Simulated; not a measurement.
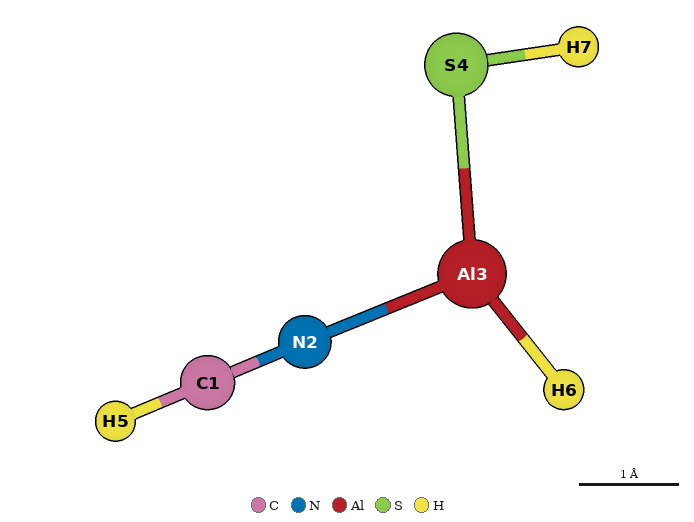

Orthographic view with a scale bar. Charge +1, singlet. The computed structure is the end point of a PBE0-D4/def2-TZVP optimisation. No frequency run is at hand to confirm it as a minimum.

Give an XYZ file in the frame of the picture: x to the right, y up, z towards the viewer, origin at the mean of the atomic positions.

```xyz
7
CH3AlNS
C   -1.80  -1.10   0.71
N   -0.82  -0.68   0.32
Al   0.88   0.01  -0.36
S    0.72   2.12  -0.24
H   -2.74  -1.49   1.09
H    1.81  -1.17  -0.77
H    1.96   2.31  -0.74
```

Timing: a run of the PBE0-D4/def2-TZVP calculation behind this (7 atoms in its input) took 20 s of wall time on 2 threads of Arm Neoverse V2. The host was shared, and the program was a development build.
